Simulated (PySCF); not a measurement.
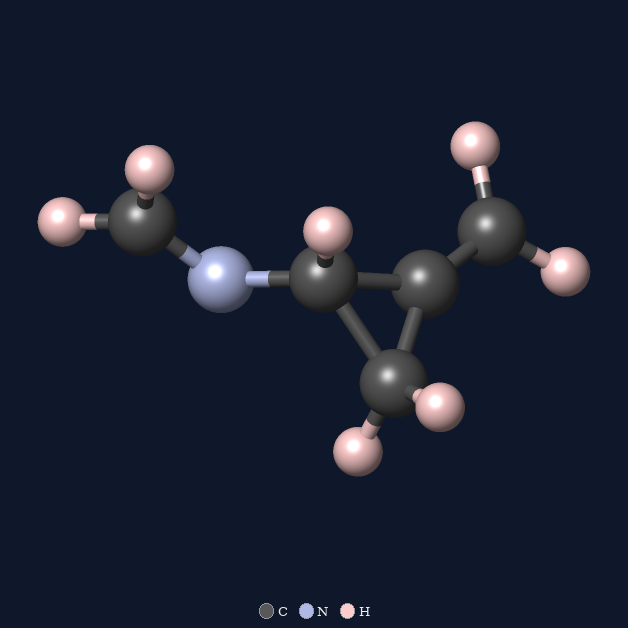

Figure drawn from computed geometries.

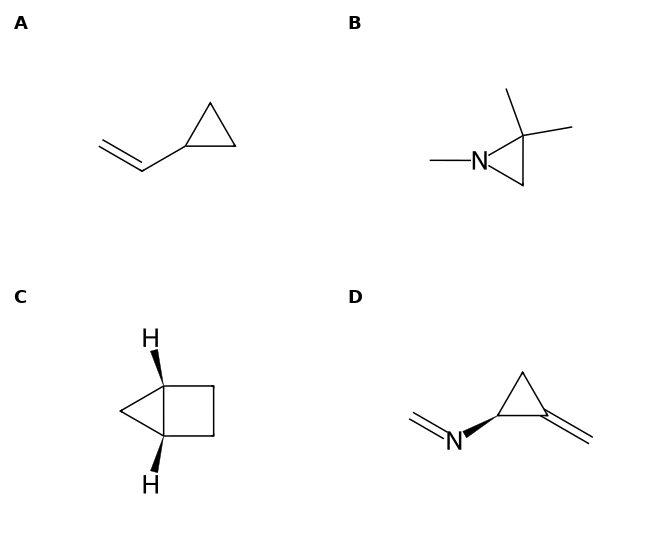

Question: The first picture shows one of the molecules drawn in the second. Which?

Answer: D, `C=N[C@H]1CC1=C`.

Time and hardware: 4 timed runs behind this (inputs of 13 to 17 atoms) took 31 to 70 s of wall time each, on one thread (processor not recorded).
